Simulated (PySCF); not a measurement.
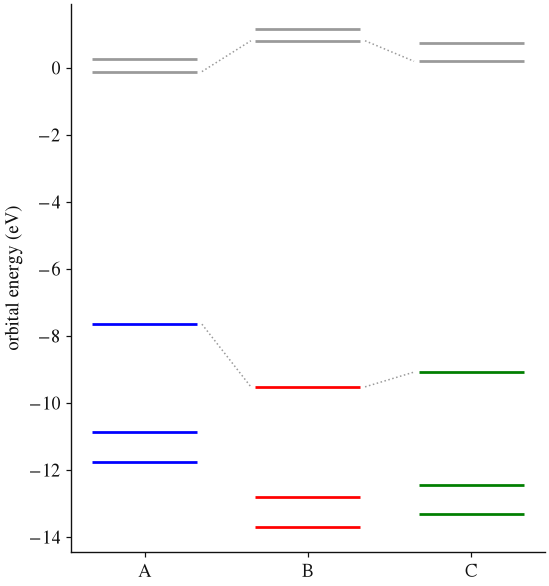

Frontier orbital energies of C₂H₂F₂, SMILES F/C=C\F at one geometry, aug-cc-pVTZ, PySCF, at a PBE0-D3(BJ)/def2-TZVP geometry (no frequency check). Empty levels are grey, levels within 0.1 eV stand side by side; all columns show the same few orbitals around the gap. Dotted lines join the HOMOs and the LUMOs.

The columns come from CAM-B3LYP, PBE0 and ωB97X-D. Which is which?

A: PBE0 (HOMO −7.66, LUMO −0.12, separation 7.54 eV)
B: ωB97X-D (HOMO −9.53, LUMO 0.80, separation 10.33 eV)
C: CAM-B3LYP (HOMO −9.09, LUMO 0.19, separation 9.27 eV)

Caveats, for all or some of the runs: empty levels above zero depend strongly on the basis.

Timing: 3 timed runs behind this (inputs of 6 atoms) took 26 to 44 s of wall time each, on one thread of Arm Neoverse N1. The hosts were shared with other jobs.
